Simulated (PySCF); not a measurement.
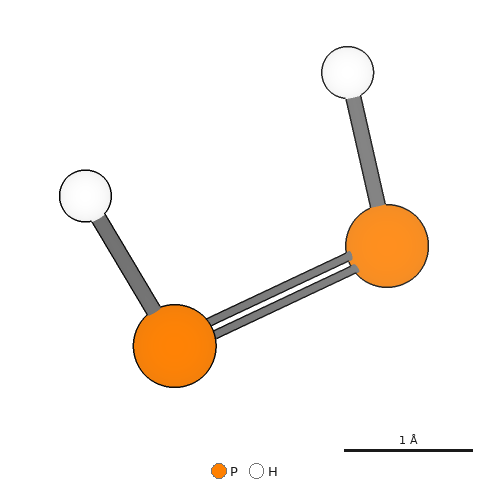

The picture shows a molecular structure as a ball-and-stick model. Multiple sticks mark multiple bonds (one Kekulé form).

The computed structure is the end point of a GFN2-xTB optimisation. No frequency run is at hand to confirm it as a minimum.

**Count the atoms of each element.**

P₂H₂, 4 atoms: 2 phosphorus and 2 hydrogen.

**Give a SMILES string for it.**

[H]/P=P\[H]

**How many atoms are distinct by symmetry?**

2: 2 P, 2 H.

**What is the point group of this geometry?**

C2v.

Cost: the TDDFT wB97X-D/def2-SVPD run behind this (4 atoms in its input) took 5.3 s of wall time on one thread (processor not recorded).
